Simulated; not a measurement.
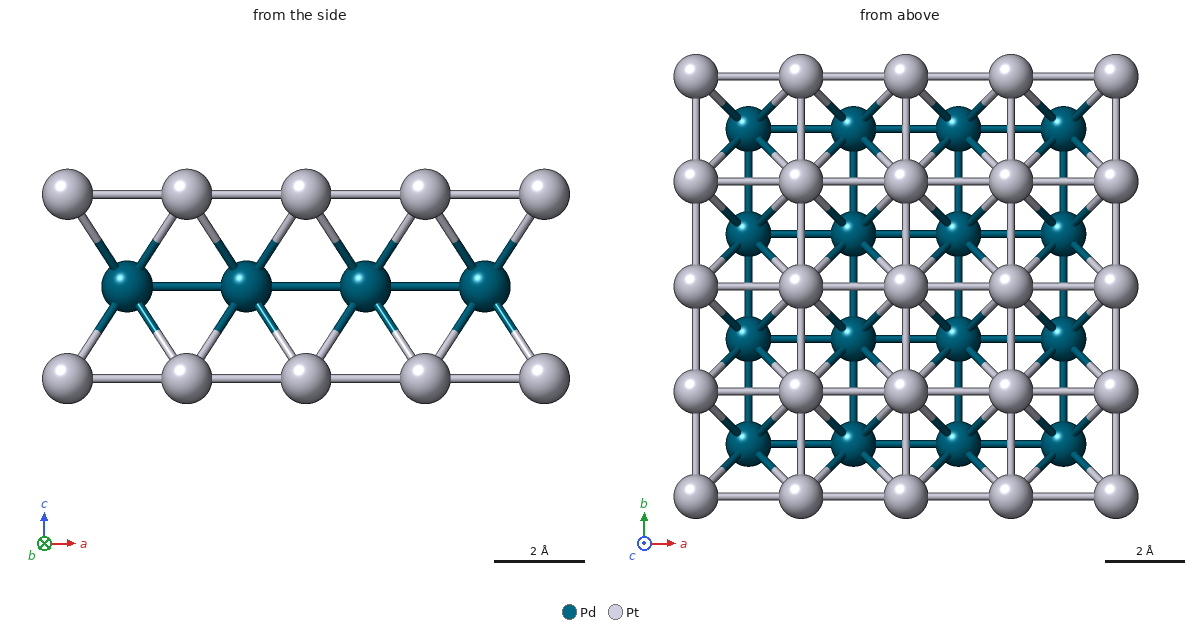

A ball-and-stick picture of a periodic slab, seen from the side and from above. The surface normal points up in side views; the vacuum is left out. 4×4 cells are drawn in the plane, with atoms at the edges repeated.

The cell holds 1 Pd, 2 Pt.

Which elements lie outermost on each side?

The top face ends in Pt, the bottom face in Pt. The two faces are alike.

How far does the slab extend along the normal?

About 4.1 Å from the lowest to the highest atom.

What layers make up the slab, from top to bottom?

Three planes: Pt / Pd / Pt.

How are the atoms coordinated and connected?

The neighbours of Pd are eight Pt and four Pd in a cuboctahedral arrangement (about 2.8 Å to Pt, 2.7 Å to Pd). Around each Pt lie four Pd and four Pt (about 2.8 Å to Pd, 2.7 Å to Pt). The contacts within bonding distance build PdPt2 layers parallel to the surface.

Origin of the cell: a structure type filled with these elements by a generator (whether the compound takes this form wasn't checked). Relaxation method: DFT PBE, scalar-relativistic, plane waves, PAW.

The PBE cell relaxation behind this (3 atoms in its input) took 14 min (wall time) on one thread of Arm Neoverse N1, with a peak memory of 0.88 GiB. Launch command: `dft run input.yaml --threads 1 --pin off --max-ram 2560MiB --backend cpu --events-out ev --progress --plain --runs-dir out`. The host was shared, so the time is rough. The program was a development build.
